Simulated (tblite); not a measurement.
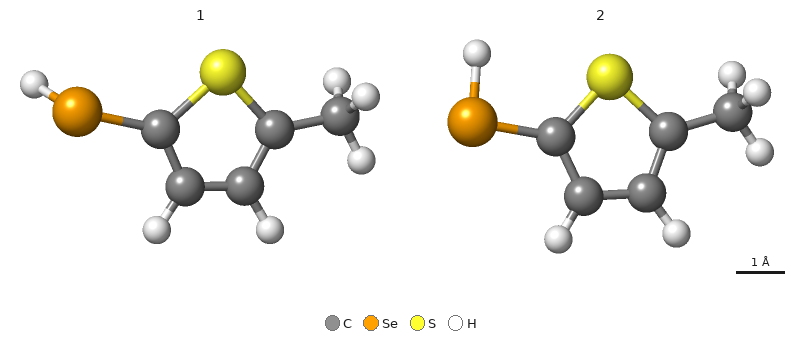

Two geometries of C$_{5}$H$_{6}$SSe (charge +1, multiplicity 2), drawn at one scale. One is the start of a relaxation, the other its converged end. The picture is a ball-and-stick view, seen at a tilt.

Computed with GFN2-xTB geometry optimisation, gas phase (tblite 0.8.0). 

**Which of the two is the end point?**

Structure 2 is the relaxed one. The energy falls by 0.994 eV in 52 geometry steps. An H atom moves most after the best rigid fit: 1.24 Å. Largest moves by element: H 1.24 Å, Se 0.51 Å, S 0.44 Å, C 0.32 Å. Some distances before and after: H–Se 1.538 → 1.455 Å, C–S 1.819 → 1.748 Å, C–Se 1.916 → 1.849 Å, C–C 1.333 → 1.382 Å. Among the angles between lasting bonds that change: C–Se–H 112.2° → 95.2°, H–C–H 111.9° → 106.3°, C–C–S 105.6° → 111.1°. Groups turn about C–Se by about 80°. Cost: 0.39 s on 1 thread of AMD EPYC 7B13, on a shared host.
